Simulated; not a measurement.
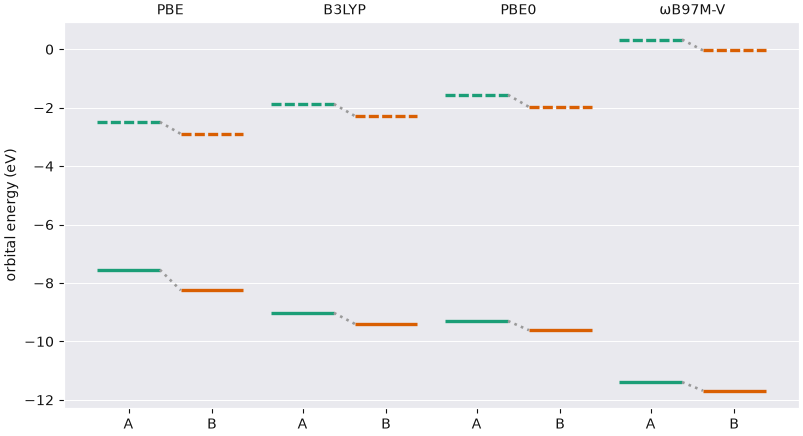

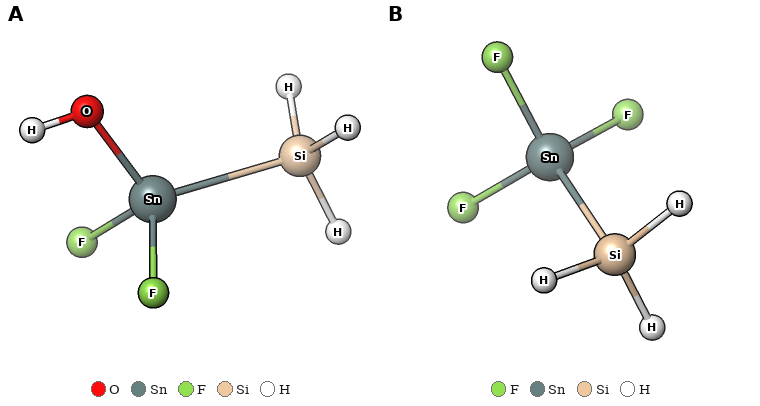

One change: A, SnSiH₄OF₂ (SMILES [OH][Sn]([F])([F])[SiH3]), becomes B, SnSiH₃F₃ (SMILES [F][Sn]([F])([F])[SiH3]). OH on Sn is replaced by F. HOMO (solid) and LUMO (dashed) computed in def2-TZVPP at PBE0-D4/def2-TZVP geometries, both minima by their frequencies, gas phase. Empty levels above zero depend strongly on the basis.

What does the change do to HOMO and LUMO?

Answer. PBE: the HOMO falls by 0.70 eV, the LUMO falls by 0.41 eV, and the separation goes from 5.06 to 5.35 eV. B3LYP: the HOMO falls by 0.38 eV, the LUMO falls by 0.41 eV, and the separation goes from 7.15 to 7.12 eV. PBE0: the HOMO falls by 0.31 eV, the LUMO falls by 0.41 eV, and the separation goes from 7.74 to 7.64 eV. ωB97M-V: the HOMO falls by 0.29 eV, the LUMO falls by 0.37 eV, and the separation goes from 11.73 to 11.65 eV.

Do the functionals agree on the effect?

Answer. They agree on the direction for both levels; the HOMO shift lies between −0.70 and −0.29 eV and the LUMO shift between −0.41 and −0.37 eV, while the separations themselves differ by up to 6.7 eV between functionals.

Note: core potentials past krypton; spin-orbit coupling is left out, and with Sn it can shift these values.
